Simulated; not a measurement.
# H9NO3Si2: the cost of one run

Method: RKS B3LYP-D4/def2-SVP.

**1. The system as given**

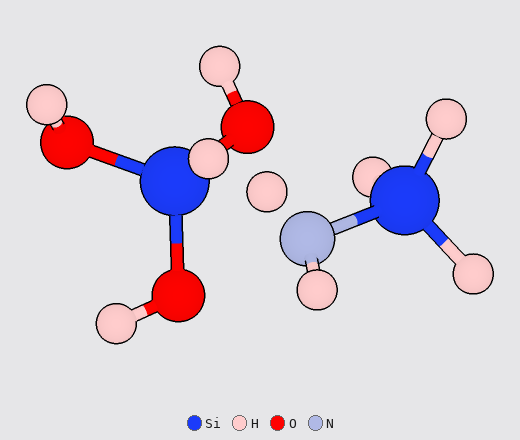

The starting structure, seen from a chosen angle (silicon blue, hydrogen pink, oxygen red, nitrogen light blue).

As a file:

```xyz
15

Si    0.0000    0.0000    0.0000
H     0.0000    0.0000    1.8100
O     1.5842    0.0000   -0.5594
H     1.9006   -0.9521   -0.6761
O    -0.7913    1.3709   -0.5594
H    -1.7491    1.1401   -0.7818
O    -0.7913   -1.3709   -0.5594
H    -1.2459   -1.8365    0.2129
N     1.1118    1.6767    0.6685
H     1.9684    1.5363    1.2769
Si    0.5956    3.3573    0.1977
H     0.0045    3.3296   -1.1370
H    -0.3897    3.8507    1.1555
H     1.7573    4.2416    0.1965
H     0.5486    0.8273    1.7642
```

**2. Pulling towards end A**

Springs on the bonds that form and break draw the guess towards this end; the thresholds are loose.

The input, input.yaml:

```yaml
crystal:
  periodic: [false, false, false]
  atoms:
    - { symbol: Si, position_ang: [0.0, 0.0, 0.0] }
    - { symbol: H, position_ang: [0.0, 0.0, 1.81] }
    - { symbol: O, position_ang: [1.5842, 0.0, -0.5594] }
    - { symbol: H, position_ang: [1.9006, -0.9521, -0.6761] }
    - { symbol: O, position_ang: [-0.7913, 1.3709, -0.5594] }
    - { symbol: H, position_ang: [-1.7491, 1.1401, -0.7818] }
    - { symbol: O, position_ang: [-0.7913, -1.3709, -0.5594] }
    - { symbol: H, position_ang: [-1.2459, -1.8365, 0.2129] }
    - { symbol: "N", position_ang: [1.1118, 1.6767, 0.6685] }
    - { symbol: H, position_ang: [1.9684, 1.5363, 1.2769] }
    - { symbol: Si, position_ang: [0.5956, 3.3573, 0.1977] }
    - { symbol: H, position_ang: [0.0045, 3.3296, -1.137] }
    - { symbol: H, position_ang: [-0.3897, 3.8507, 1.1555] }
    - { symbol: H, position_ang: [1.7573, 4.2416, 0.1965] }
    - { symbol: H, position_ang: [0.5486, 0.8273, 1.7642] }
basis:
  gaussian: { orbitals: def2-SVP }
hamiltonian:
  xc: b3lyp
  dispersion: d4
relax:
  f_tol: 0.15
  max_steps: 25
  restrain:
    - { distance: [0, 8], at: 3.02, k: 30.0 }
    - { distance: [14, 1], at: 1.86, k: 30.0 }
    - { distance: [0, 1], at: 1.46, k: 30.0 }
    - { distance: [14, 8], at: 1.06, k: 30.0 }
```

On the command line:

```bash
> dft run input.yaml --threads 4 --pin off --max-ram 5120MiB --backend cpu --events-out ev --progress --plain --runs-dir out
```

Q: Estimate wall time and peak memory on 4 threads of Arm Neoverse V1, shared host.

About 49 s, with a peak of 0.37 GiB.
